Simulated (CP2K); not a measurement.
# Acetylbenzene: bond lengths and angles

Acetylbenzene (C₈H₈O), its geometry optimised with PBE in CP2K. Hydrogen atoms carry no label.

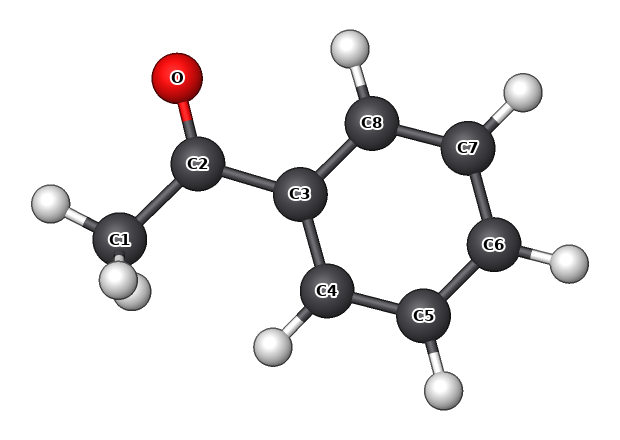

All atoms other than hydrogen lie in one plane, to within 0.02 Å. Among the bonds without hydrogen the shortest is a C–O bond with 1.232 Å, the longest a C–C bond with 1.517 Å. The six bonds of the carbon ring measure 1.392–1.406 Å, between a single bond (about 1.54 Å) and a double bond (about 1.34 Å), as usual in a benzene ring.

| bond | length (Å) |
| --- | --- |
| C1–C2 | 1.517 |
| C2–O | 1.232 |
| C2–C3 | 1.500 |
| C3–C4 | 1.406 |
| C3–C8 | 1.406 |
| C4–C5 | 1.397 |
| C5–C6 | 1.398 |
| C6–C7 | 1.401 |
| C7–C8 | 1.392 |

| angle | degrees |
| --- | --- |
| C1–C2–O | 120.2 |
| C1–C2–C3 | 119.2 |
| O–C2–C3 | 120.6 |
| C2–C3–C4 | 122.5 |
| C2–C3–C8 | 118.5 |
| C4–C3–C8 | 119.0 |
| C3–C4–C5 | 120.5 |
| C4–C5–C6 | 120.1 |
| C5–C6–C7 | 119.9 |
| C6–C7–C8 | 120.1 |
| C3–C8–C7 | 120.6 |

Measured cost: 8.3 min on 2 threads of Arm Neoverse V1, shared host (CP2K, relaxation, PBE, C8H8O, 17 atoms, basis TZV2P-MOLOPT).
